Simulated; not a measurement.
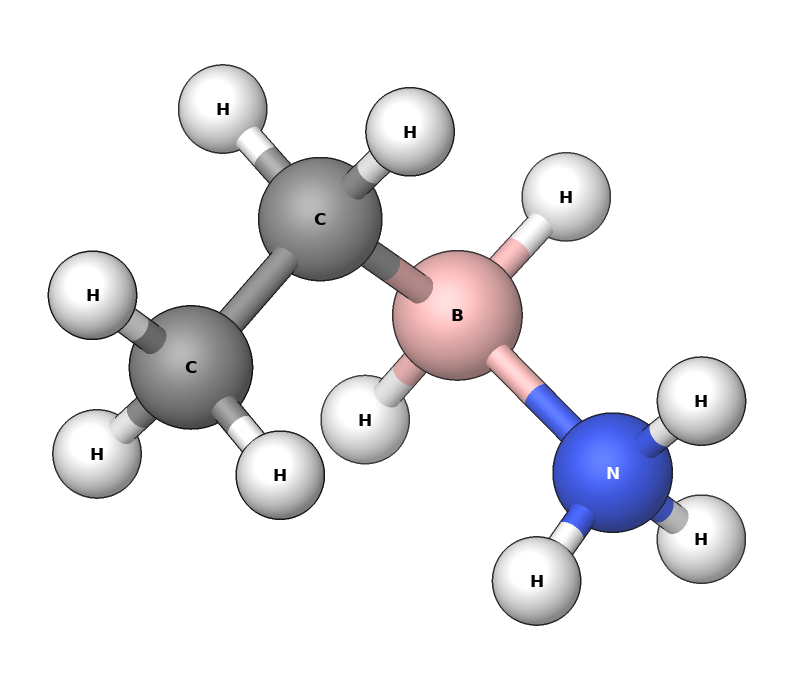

Every bond is drawn as one stick, whatever its order.

The geometry was computed by an optimisation with PBE0-D4/def2-TZVP.

Identify the structure.

The molecule is C2H10BN. The point group is C1. Coordination: 1 B tetrahedral; 2 C tetrahedral; 1 N tetrahedral.

More results for the same structure follow; atom numbers are the same in all pictures, views and colours differ.

**Electronic properties**

Level of theory: RKS PBE0-D4/def2-TZVP.

Computed properties:

- dipole moment: 4.84 D
- harmonic zero-point energy: 334.8 kJ/mol
- dispersion correction: −17.9 kJ/mol

**Charges**

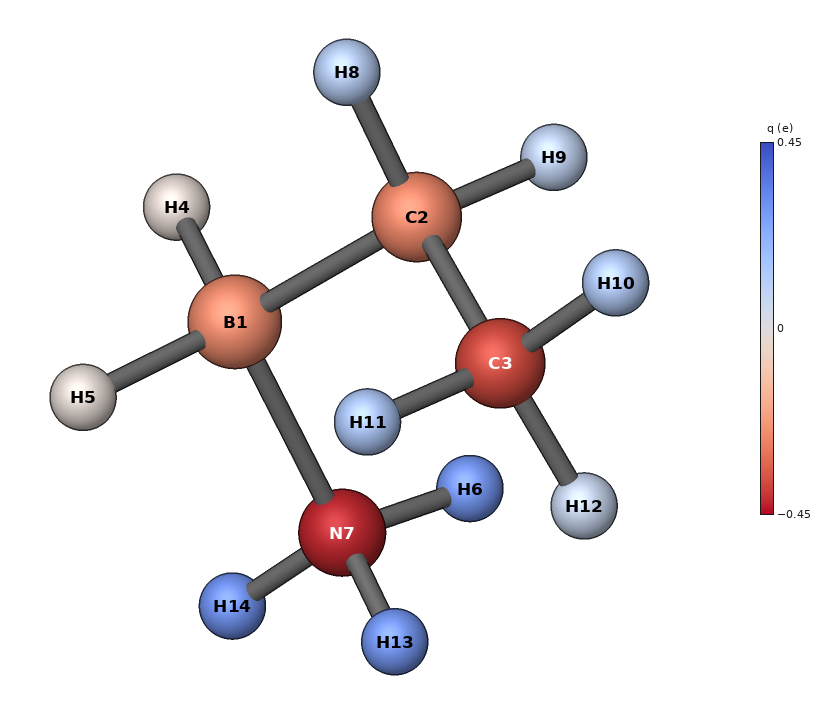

Atoms are coloured by their Mulliken charges. Method: RKS PBE0-D4/def2-TZVP.

Give the Mulliken charges atom by atom.

```tsv
atom	value (e)
B1	−0.25
C2	−0.26
C3	−0.37
H4	−0.03
H5	−0.02
H6	0.28
N7	−0.42
H8	0.10
H9	0.08
H10	0.12
H11	0.13
H12	0.06
H13	0.28
H14	0.29
```

**Vibrations**

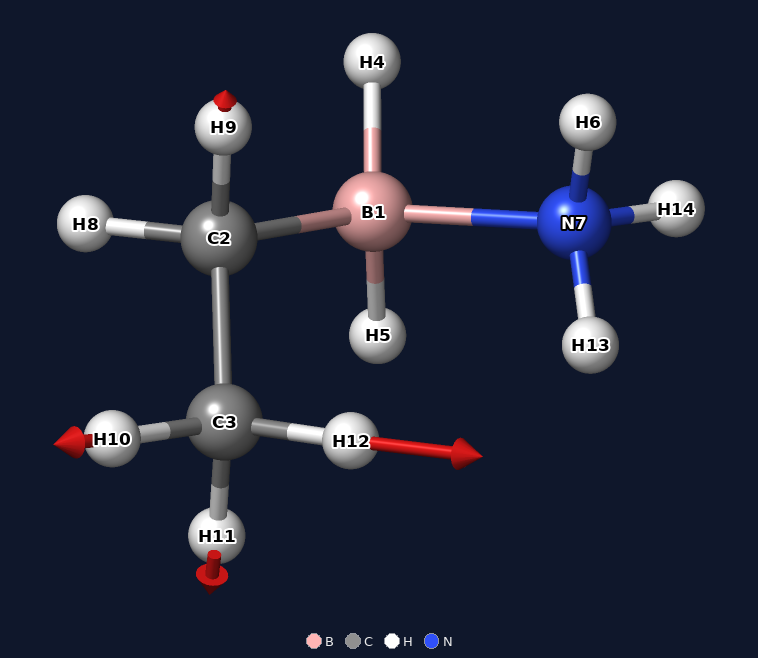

The arrows show one normal mode. Harmonic vibrations computed with RKS PBE0-D4/def2-TZVP at a stationary point of the same level.

What kind of motion is it?

Answer. Mostly C–H stretching.

Estimate its harmonic wavenumber.

Answer. 3005 cm⁻¹; it is mode 30 of 36 counted from the lowest.

Mulliken values depend strongly on the basis set and can even reverse the polarity of a bond.

Wall time of the runs with 14 atoms in the input: PBE0-D4/def2-TZVP, 96 s; PBE0-D4/def2-TZVP vibrational analysis, 12 min. They ran on 4 threads of AMD EPYC. Launch command: `dft run in.yaml --threads 4 --pin off --events-out ev --progress --plain --max-ram 9574MiB`. The times give a sense of scale, and aren't a controlled comparison. The hosts were shared, so the times are rough. The program was a development build.
